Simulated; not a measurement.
**The 1T-ZrS2 monolayer between two gates**

Wanted: Fermi level and gate voltage of the 1T-ZrS2 monolayer as it is charged.

Program: an electronic-structure code. Level of theory: plane-wave DFT, PBE-D3(BJ), built-in PAW, in the first sound run; inputs show where later runs differ. Results are calculated unless marked as measured.

## 1. Set-up

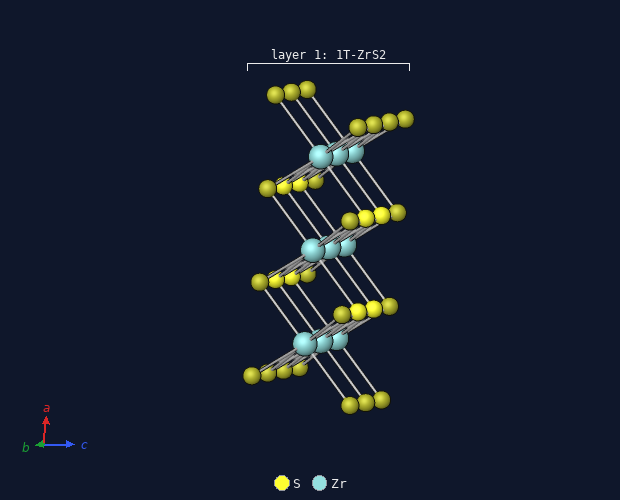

The cell as given, from the side, with the c axis across the page (sulfur yellow, zirconium light teal). 2×2×1 cells are drawn. Some periodic images of atoms are drawn too.

The cell holds 3 atoms: 2 S and 1 Zr. Cell: a = 3.680 Å, b = 3.680 Å, c = 37.351 Å, α = 90.0°, β = 90.0°, γ = 120.0°. Vacuum lies along c.

## 2. Relaxation

The starting cell is a guess, so the in-plane lattice and the atoms are relaxed first, with the slab cut off from its images along the normal.

Input file input.yaml:

```yaml
crystal:
  lattice:
    - [3.68, 0.0, 0.0]
    - [-1.84, 3.1869734859, 0.0]
    - [0.0, 0.0, 37.3508041319]
  atoms:
    - { symbol: S, position: [0.6666666667, 0.3333333333, 0.4578214686] }
    - { symbol: Zr, position: [0.0, 0.0, 0.5] }
    - { symbol: S, position: [0.3333333333, 0.6666666667, 0.5421785314] }
  periodic: [true, true, false]
kpoints:
  mp_grid: { grid: [12, 12, 1] }
hamiltonian:
  xc: pbe
  dispersion: d3bj
scf:
  occupations: { method: fermi_dirac, width: 0.05 }
  convergence: { dr2_threshold: 1.0e-09 }
relax:
  f_tol: 0.004
  max_steps: 90
  cell: {}
output:
  write_potential: true
  write_density: true
  volumetric_format: npy
```

Run with:

```sh
> dft run input.yaml --threads 4 --pin off --max-ram 6144MiB --backend cpu --events-out ev --progress --plain --runs-dir out
```

Numbers of over 12 decimals in the logs are rounded to 6 here.

The log of the run:

```text
Warning: relax.cell: scf.convergence.dr2_threshold = 1e-9 eV is looser than the 1.73466907448e-10 eV advised for a relaxation that steers and ends on the stress (1e-10 eV for each atom of the cell: 3, times the square of relax.cell.stress_2d_tol = 0.05 N/m over 13.2 Å (the atoms' height at the walk's start and 5 Å past either face), 3.802e-2 GPa, over a crystal's default 0.05). What an SCF threshold leaves in a stress goes as its square root, and in the free energy as the threshold itself, and one threshold admits the most on a small cell: [figures from the program's tests cut] Set scf.convergence.dr2_threshold to 1.73466907448e-10 eV or tighter. [rest of the remark cut]
Engine: dft, x86_64-unknown-linux-gnu
Pseudopotentials: kind: paw
Pseudopotential: S, paw, valence charge 6, recommended cutoff 420 eV (normal), S.paw
Pseudopotential: Zr, paw, valence charge 12, recommended cutoff 420 eV (normal), Zr.paw
Functional definition: PBE
  parameter kappa = 0.804
  parameter beta = 0.066725
  exchange = pbe_x(kappa = kappa, mu = beta*pi^2/3)
  correlation = pbe_c(beta = beta)
Crystal: 3 atoms, lattice volume = 438.053 Å³
Basis set: ecut = 420 eV, 8561 PW (Γ), exchange–correlation on 50×50×500 points (8 copies of the dense FFT grid, shifted against one another)
Bands: 16, of which v1, the nominal top of the filled ones, is band 12 counted from 1 (11 counted from 0)
Symmetry: 12 space group operations
Space group: P-3m1 (ITA 164), of the structure as read, at distance tolerance 7.6e-5 Å
k-points: 19 of 144
Non-local potential: S, projectors of the file, l = 0: 2, l = 1: 2, l = 2: 2
Non-local potential: Zr, projectors of the file, l = 0: 3, l = 1: 2, l = 2: 2, l = 3: 2
PAW form: soft (Blöchl's): semilocal exchange-correlation on the pseudo side does not see the compensation charge
PAW one-centre angular grid: S, 110 points (default); XC on 64 Gauss nodes
PAW one-centre angular grid: Zr, 590 points (default); XC on 64 Gauss nodes
Initial density: superposition of atomic densities (neutral atoms: chi_scale 0, normalization atom), corrected by the library's trained network
Initial wavefunctions: pseudopotential atomic-orbital guess
Functional: x = pbe(κ = 0.804, μ = 0.219515), c = pbe(β = 0.066725)
SCF iter   1: F=—  HF=-5993.186078 eV  |F-HF|=—  |Δ(HF+E_count)|=         —  Δρ=4.86e-4  dr2=2.51e-3  ethr=1.77e-3  ⟨swp⟩=11.7  Hψ=2600  notcnv=0
preconditioner: auto → Resta (q_TF=auto, 1.681 Å⁻¹)  ε∞=1.9  [insulator: Δε(μ)=0.804 eV  Ē_g=7.369 eV  σ=0.050 eV  W_gap=1.00  n_scr=18 (ndim 8)  ℏωp=7.1 eV  f_vac=0.810  D(μ)=0.00/eV (n_scr^D=0)  ε∞_Penn≈1.9  vacuum switching on, ρ_ref=3.9e-3 e/Å³]
SCF iter   2: F=—  HF=-5993.186153 eV  |F-HF|=—  |Δ(HF+E_count)|=   7.54e-5  Δρ=2.78e-4  dr2=5.80e-4  ethr=1.05e-5  ⟨swp⟩=3.6  Hψ=863  notcnv=0
SCF iter   3: F=—  HF=-5993.186735 eV  |F-HF|=—  |Δ(HF+E_count)|=   5.81e-4  Δρ=1.61e-4  dr2=3.64e-4  ethr=2.42e-6  ⟨swp⟩=2.7  Hψ=525  notcnv=0
SCF iter   4: F=—  HF=-5993.187035 eV  |F-HF|=—  |Δ(HF+E_count)|=   3.01e-4  Δρ=5.27e-5  dr2=3.10e-5  ethr=1.52e-6  ⟨swp⟩=2.4  Hψ=441  notcnv=0
SCF iter   5: F=—  HF=-5993.187078 eV  |F-HF|=—  |Δ(HF+E_count)|=   4.23e-5  Δρ=1.54e-5  dr2=1.42e-6  ethr=1.29e-7  ⟨swp⟩=2.8  Hψ=558  notcnv=0
SCF iter   6: F=—  HF=-5993.187046 eV  |F-HF|=—  |Δ(HF+E_count)|=   3.19e-5  Δρ=3.25e-6  dr2=7.44e-8  ethr=5.93e-9  ⟨swp⟩=3.1  Hψ=602  notcnv=0
SCF iter   7: F=—  HF=-5993.187046 eV  |F-HF|=—  |Δ(HF+E_count)|=   1.33e-7  Δρ=7.02e-7  dr2=2.39e-9  ethr=3.10e-10  ⟨swp⟩=2.9  Hψ=576  notcnv=0
SCF iter   8: F=-5993.187046 eV  HF=-5993.187046 eV  |F-HF|=1.42e-10  |Δ(HF+E_count)|=   4.48e-9  Δρ=7.51e-8  dr2=2.75e-11  ethr=4.17e-12  ⟨swp⟩=12.1  Hψ=2502  notcnv=0
SCF 1 converged in 8 iterations: F = -5993.187046 eV  dr2 = 2.75e-11
  greatest PAW one-centre occupation: 0.995 electrons in one spin orbital (limit 2), on the Zr atom at site 1 (counted from 0), in its partial waves of l = 0
relax step   1: F+E_penalty+E_count = -5993.18704595 eV  Δ(F+E_penalty+E_count) = +0.000e0 eV  max|allowed force component| = 1.357e0 eV/Å  Δτ_max = 0.0000 Å  P = -3.601 N/m  Ω = 438.053 Å³  fix = [c, alpha, beta]  reactions: c +0.000 N/m  (8 SCF iters, accepted)
Crystal: 3 atoms, lattice volume = 434.444 Å³
Basis set: ecut = 420 eV, 8441 PW (Γ), exchange–correlation on 50×50×500 points (8 copies of the dense FFT grid, shifted against one another)
Initial density: handed on by an earlier stage of this run
Initial wavefunctions: those handed on with the density
iter 1 solved again at ethr=1.18e-3 eV; its pass at ethr=3.10e-3 eV (dr2=2.83e-1 eV) is discarded
SCF iter   1: F=—  HF=-5993.391363 eV  |F-HF|=—  |Δ(HF+E_count)|=         —  Δρ=4.48e-3  dr2=3.38e-1  ethr=1.18e-3  ⟨swp⟩=1.8  Hψ=3033  notcnv=0
preconditioner: auto → Resta (q_TF=auto, 1.684 Å⁻¹)  ε∞=1.8  [insulator: Δε(μ)=1.263 eV  Ē_g=7.771 eV  σ=0.050 eV  W_gap=1.00  n_scr=20 (ndim 8)  ℏωp=7.1 eV  f_vac=0.820  D(μ)=0.00/eV (n_scr^D=0)  ε∞_Penn≈1.8  vacuum switching on, ρ_ref=4.4e-3 e/Å³]
SCF iter   2: F=—  HF=-5993.336791 eV  |F-HF|=—  |Δ(HF+E_count)|=   5.46e-2  Δρ=2.86e-3  dr2=9.39e-2  ethr=1.18e-3  ⟨swp⟩=3.7  Hψ=670  notcnv=0
SCF iter   3: F=—  HF=-5993.317048 eV  |F-HF|=—  |Δ(HF+E_count)|=   1.97e-2  Δρ=8.79e-4  dr2=3.32e-3  ethr=3.91e-4  ⟨swp⟩=2.8  Hψ=617  notcnv=0
SCF iter   4: F=—  HF=-5993.316478 eV  |F-HF|=—  |Δ(HF+E_count)|=   5.70e-4  Δρ=2.55e-4  dr2=2.18e-4  ethr=1.38e-5  ⟨swp⟩=3.2  Hψ=642  notcnv=0
SCF iter   5: F=—  HF=-5993.316497 eV  |F-HF|=—  |Δ(HF+E_count)|=   1.91e-5  Δρ=5.36e-5  dr2=1.67e-5  ethr=9.07e-7  ⟨swp⟩=2.9  Hψ=611  notcnv=0
SCF iter   6: F=—  HF=-5993.316538 eV  |F-HF|=—  |Δ(HF+E_count)|=   4.06e-5  Δρ=1.43e-5  dr2=1.17e-6  ethr=6.95e-8  ⟨swp⟩=3.5  Hψ=662  notcnv=0
SCF iter   7: F=—  HF=-5993.316508 eV  |F-HF|=—  |Δ(HF+E_count)|=   2.99e-5  Δρ=2.77e-6  dr2=3.29e-8  ethr=4.89e-9  ⟨swp⟩=3.3  Hψ=644  notcnv=0
SCF iter   8: F=-5993.316508 eV  HF=-5993.316508 eV  |F-HF|=2.67e-10  |Δ(HF+E_count)|=   2.58e-8  Δρ=3.97e-7  dr2=6.24e-10  ethr=4.17e-12  ⟨swp⟩=10.3  Hψ=2776  notcnv=0
SCF 2 converged in 8 iterations: F = -5993.316508 eV  dr2 = 6.24e-10
relax step   2: F+E_penalty+E_count = -5993.31650810 eV  Δ(F+E_penalty+E_count) = -1.295e-1 eV  max|allowed force component| = 8.165e-1 eV/Å  Δτ_max = 0.1950 Å  P = +1.652 N/m  Ω = 434.444 Å³  energy of the carried Pulay correction = +4.787e-5 eV  fix = [c, alpha, beta]  reactions: c +0.000 N/m  (8 SCF iters, accepted)
Crystal: 3 atoms, lattice volume = 433.782 Å³
Basis set: ecut = 420 eV, 8417 PW (Γ), exchange–correlation on 50×50×500 points (8 copies of the dense FFT grid, shifted against one another)
iter 1 solved again at ethr=2.39e-4 eV; its pass at ethr=3.10e-3 eV (dr2=5.73e-2 eV) is discarded
SCF iter   1: F=—  HF=-5993.384778 eV  |F-HF|=—  |Δ(HF+E_count)|=         —  Δρ=1.80e-3  dr2=5.37e-2  ethr=2.39e-4  ⟨swp⟩=2.2  Hψ=2711  notcnv=0
preconditioner: auto → Resta (q_TF=auto, 1.684 Å⁻¹)  ε∞=1.8  [insulator: Δε(μ)=1.196 eV  Ē_g=7.796 eV  σ=0.050 eV  W_gap=1.00  n_scr=20 (ndim 8)  ℏωp=7.1 eV  f_vac=0.813  D(μ)=0.00/eV (n_scr^D=0)  ε∞_Penn≈1.8  vacuum switching on, ρ_ref=4.4e-3 e/Å³]
SCF iter   2: F=—  HF=-5993.377963 eV  |F-HF|=—  |Δ(HF+E_count)|=   6.82e-3  Δρ=1.29e-3  dr2=2.17e-2  ethr=2.24e-4  ⟨swp⟩=3.2  Hψ=601  notcnv=0
SCF iter   3: F=—  HF=-5993.373831 eV  |F-HF|=—  |Δ(HF+E_count)|=   4.13e-3  Δρ=3.76e-4  dr2=6.53e-4  ethr=9.05e-5  ⟨swp⟩=2.7  Hψ=559  notcnv=0
SCF iter   4: F=—  HF=-5993.373725 eV  |F-HF|=—  |Δ(HF+E_count)|=   1.05e-4  Δρ=1.00e-4  dr2=3.81e-5  ethr=2.72e-6  ⟨swp⟩=3.2  Hψ=610  notcnv=0
SCF iter   5: F=—  HF=-5993.373744 eV  |F-HF|=—  |Δ(HF+E_count)|=   1.82e-5  Δρ=2.08e-5  dr2=1.93e-6  ethr=1.59e-7  ⟨swp⟩=3.4  Hψ=660  notcnv=0
SCF iter   6: F=—  HF=-5993.373713 eV  |F-HF|=—  |Δ(HF+E_count)|=   3.10e-5  Δρ=5.12e-6  dr2=1.58e-7  ethr=8.03e-9  ⟨swp⟩=3.2  Hψ=612  notcnv=0
SCF iter   7: F=—  HF=-5993.373713 eV  |F-HF|=—  |Δ(HF+E_count)|=   9.09e-9  Δρ=1.23e-6  dr2=5.65e-9  ethr=6.58e-10  ⟨swp⟩=3.1  Hψ=619  notcnv=0
SCF iter   8: F=-5993.373713 eV  HF=-5993.373713 eV  |F-HF|=1.04e-10  |Δ(HF+E_count)|=   3.89e-9  Δρ=2.56e-7  dr2=4.57e-10  ethr=4.17e-12  ⟨swp⟩=12.3  Hψ=2459  notcnv=0
SCF 3 converged in 8 iterations: F = -5993.373713 eV  dr2 = 4.57e-10
relax step   3: F+E_penalty+E_count = -5993.37371263 eV  Δ(F+E_penalty+E_count) = -5.720e-2 eV  max|allowed force component| = 5.557e-2 eV/Å  Δτ_max = 0.0769 Å  P = -0.478 N/m  Ω = 433.782 Å³  energy of the carried Pulay correction = +5.670e-5 eV  fix = [c, alpha, beta]  reactions: c -0.000 N/m  (8 SCF iters, accepted)
[...]
relax step   4: F+E_penalty+E_count = -5993.37486541 eV  Δ(F+E_penalty+E_count) = -1.153e-3 eV  max|allowed force component| = 5.882e-3 eV/Å  Δτ_max = 0.0001 Å  P = -0.132 N/m  Ω = 431.599 Å³  energy of the carried Pulay correction = +8.590e-5 eV  fix = [c, alpha, beta]  reactions: c -0.000 N/m  (7 SCF iters, accepted)
[...]
relax step   5: F+E_penalty+E_count = -5993.37499142 eV  Δ(F+E_penalty+E_count) = -1.260e-4 eV  max|allowed force component| = 8.283e-4 eV/Å  Δτ_max = 0.0016 Å  P = +0.002 N/m  Ω = 430.504 Å³  energy of the carried Pulay correction = +1.006e-4 eV  fix = [c, alpha, beta]  reactions: c +0.000 N/m  (6 SCF iters, accepted)
Initial wavefunctions: pseudopotential atomic-orbital guess (no wavefunctions were taken with the density)
iter 1 solved again at ethr=5.99e-8 eV; its pass at ethr=3.10e-3 eV (dr2=1.44e-5 eV) is discarded
SCF iter   1: F=—  HF=-5993.374880 eV  |F-HF|=—  |Δ(HF+E_count)|=         —  Δρ=6.31e-6  dr2=2.07e-8  ethr=5.99e-8  ⟨swp⟩=6.1  Hψ=4251  notcnv=0
preconditioner: auto → Resta (q_TF=auto, 1.686 Å⁻¹)  ε∞=1.8  [insulator: Δε(μ)=1.104 eV  Ē_g=7.767 eV  σ=0.050 eV  W_gap=1.00  n_scr=20 (ndim 8)  ℏωp=7.2 eV  f_vac=0.814  D(μ)=0.00/eV (n_scr^D=0)  ε∞_Penn≈1.8  vacuum switching on, ρ_ref=4.4e-3 e/Å³]
SCF iter   2: F=—  HF=-5993.374875 eV  |F-HF|=—  |Δ(HF+E_count)|=   5.09e-6  Δρ=3.15e-6  dr2=5.07e-9  ethr=8.61e-11  ⟨swp⟩=4.3  Hψ=898  notcnv=0
SCF iter   3: F=—  HF=-5993.374875 eV  |F-HF|=—  |Δ(HF+E_count)|=   1.59e-8  Δρ=7.49e-7  dr2=4.20e-9  ethr=2.11e-11  ⟨swp⟩=2.3  Hψ=550  notcnv=0
SCF iter   4: F=-5993.374875 eV  HF=-5993.374875 eV  |F-HF|=3.27e-11  |Δ(HF+E_count)|=  4.79e-10  Δρ=2.11e-7  dr2=1.17e-10  ethr=4.17e-12  ⟨swp⟩=13.2  Hψ=2938  notcnv=0
SCF 6 converged in 4 iterations: F = -5993.374875 eV  dr2 = 1.17e-10
relax step   6: F+E_penalty+E_count = -5993.37487533 eV  Δ(F+E_penalty+E_count) = +1.161e-4 eV  max|allowed force component| = 9.051e-4 eV/Å  Δτ_max = 0.0000 Å  P = +0.002 N/m  Ω = 430.504 Å³  fix = [c, alpha, beta]  reactions: c +0.000 N/m  stress off target by 2.35e-3 N/m on what of the cell is left free  SCF on the basis re-selected at this cell (its energy is not comparable with the rows above)  (4 SCF iters)
basis re-selected at this cell: Δ(F+E_penalty+E_count) = +1.161e-4 eV, ΔP = +0.001 N/m vs the last step (what re-selecting the basis moved, of the pressure what is left beyond the Pulay correction that the steps carried, after the strain that the cell walked since its last selection, with what the two solves' SCF thresholds leave and, on support functions, any second-order correction that the steps lacked; it is no m [...]
SCF converged after 4 iterations
Free energy (F): -5993.374875 eV
Harris-Foulkes:  -5993.374875 eV  (|F-HF|=3.27e-11)
Internal energy: -5993.374874 eV  (E = F + TS)
E sigma→0 (E₀):  -5993.374875 eV
Entropy (-TS):   -0.000001 eV (-0.000 meV/atom)
Fermi energy:    -5.874729 eV
--- Per-component energies (eV) ---
  E_band       = -485.137480
  E_kinetic    = 546.671417
  E_local      = -37127.014086  (includes V_loc(G=0)·N_el)
  E_nonlocal   = 134.566402
  E_hartree    = 18208.336572
  E_xc         = -356.797244
  E_vxc        = -366.834831  (∫ρ·V_xc dr)
  E_paw        = -4153.830758  (= ΣΔE_a)
  E_vpaw       = -89.198760  (= ΣTr[D̂ρ^β])
  E_aug_tail   = 0.000027  (compensation charges beyond the density's cutoff)
  E_ewald      = 16755.429536
  E_disp       = -0.736741  (pairwise vdW)
  E_smearing   = -0.000001  (= −TS)
  E_closure    = 0.000000  (closes the sum)
  Σ components = -5993.374875   (vs F -5993.374875, Δ=0.00e0)
--- Forces (eV/Å), atoms counted from 1 ---
  atom   1  S      0.00000000     0.00000000    -0.00090511
  atom   2  Zr    -0.00000000     0.00000000     0.00000000
  atom   3  S      0.00000000    -0.00000000     0.00090511
  max |Σ_I F_I| component: 7.89e-31 eV/Å
--- 2D stress c σ (N/m, compression-positive) ---
        0.002345      -0.000000      -0.000000
        0.000000       0.002345       0.000000
       -0.000000       0.000000       0.000000
  P = ½ c Tr σ = 0.0023 N/m
--- Band table (eV; the first three rows and the last of 19) ---
  k-point 0: bands = [... 8 lower, -9.0194, -7.2882, -6.4033, -6.4033, -4.7209, -4.7209, -3.8299, -1.1777]
  k-point 1: bands = [... 8 lower, -8.9764, -7.1160, -6.8758, -6.6087, -4.6525, -4.4702, -3.7290, -1.5365]
  k-point 2: bands = [... 8 lower, -8.8717, -7.8118, -6.9770, -6.8639, -4.7212, -3.9827, -3.4651, -1.9137]
  k-point 18: bands = [... 8 lower, -9.5156, -8.2463, -8.2463, -7.9885, -3.9621, -3.2334, -3.2334, -1.0531]
  the weakly bound empty levels are not read free of the cell's end (no_gap_told)
--- Relaxed structure (5 steps of the walk, 5 accepted, 1 SCFs on fresh bases) ---
  F+E_penalty+E_count = -5993.37487533 eV   max|allowed force component| = 9.051e-4 eV/Å   (the final SCF, on the basis selected at the relaxed cell)
  cell:  # Å, volume = 430.5041 Å³
    - [3.648156, 0, 0]
    - [-1.824078, 3.159395, 0]
    - [0, 0, 37.3508041319]
  atoms:
    - { symbol: S, position: [0.666667, 0.333333, 0.460945] }
    - { symbol: Zr, position: [0, 0, 0.5] }
    - { symbol: S, position: [0.333333, 0.666667, 0.539055] }
```

It took 12 s on 4 threads of Intel Xeon Platinum 8488C (Sapphire Rapids), shared host; peak memory 0.8 GiB; 45 s of CPU time.

Relaxation path:

| step | energy less that of the first step (eV) | largest force component (eV/Å) | volume (Å³) |
| --- | --- | --- | --- |
| 1 | 0.0000 | 1.3574 | 438.05 |
| 2 | -0.1295 | 0.8165 | 434.44 |
| 3 | -0.1867 | 0.0556 | 433.78 |
| 4 | -0.1878 | 0.0059 | 431.60 |
| 5 | -0.1879 | 0.0008 | 430.50 |
| 6* | -0.1878 | 0.0009 | 430.50 |

Relaxation steps marked * repeat the geometry before them on a plane-wave basis chosen anew for their cell, so energy and pressure can jump there.

Forces are held to the 12 operations that the run works with; a distortion that breaks them can't arise in this run.

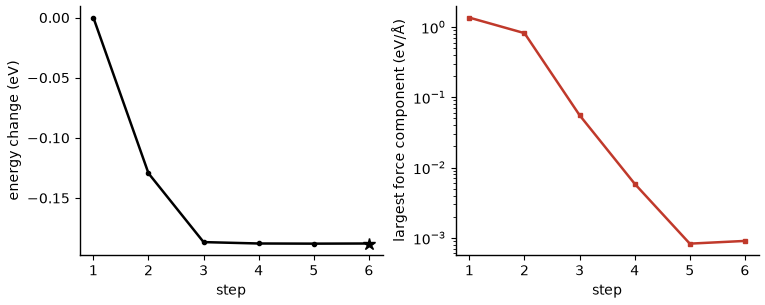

Energy and largest force along the relaxation. Stars mark steps on a basis chosen anew.

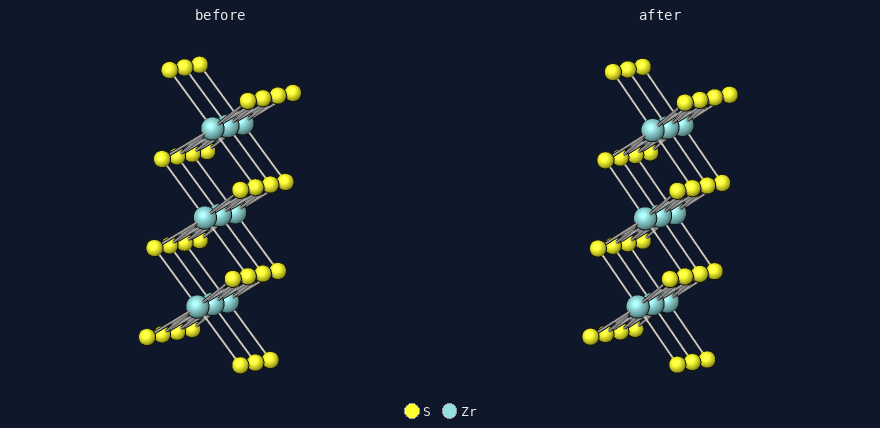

The structure before and after the relaxation, drawn at the same scale.

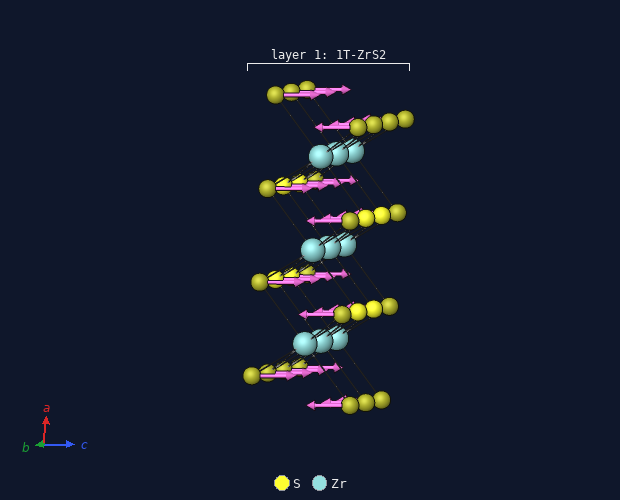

Displacements in the relaxation, exaggerated, measured against the changing cell; the longest in the cell stands for 0.12 Å. 2×2×1 cells are drawn. Some periodic images of atoms are drawn too.

| cell as run | before | after | change |
| --- | --- | --- | --- |
| a (Å) | 3.680 | 3.648 | -0.9 % |
| b (Å) | 3.680 | 3.648 | -0.9 % |

The atoms that moved most (Å, along periodic axes as changes of fractional coordinates times the final cell, across vacuum about the mean position):

| atom | dx | dy | dz | length |
| --- | --- | --- | --- | --- |
| S1 | 0.000 | 0.000 | 0.117 | 0.117 |
| S3 | 0.000 | 0.000 | -0.117 | 0.117 |

The relaxed structure:

```xyz
3
Lattice="3.6482 0.0000 0.0000 -1.8241 3.1594 0.0000 0.0000 0.0000 37.3508" Properties=species:S:1:pos:R:3
S     1.8241    1.0531   17.2167
Zr    0.0000    0.0000   18.6754
S     0.0000    2.1063   20.1341
```

The lattice constant a goes from 3.680 to 3.648 Å.

[end of part 1 of 4]

[Logs are printed without paths, hosts, clocks, repeated set-up lines and the standing remarks that a program may print on its own settings, such as how far it seeks lower states.]

[Hosts, paths, dates, database ids (printed as entryN), source tags and the programs' standing remarks are cut or masked in the printed files.]

[Maps of the electrostatic potential energy from the program leave out the sawtooth potential of an applied field or a dipole correction, so their vacuum need not be flat; planar profiles and work functions include it.]
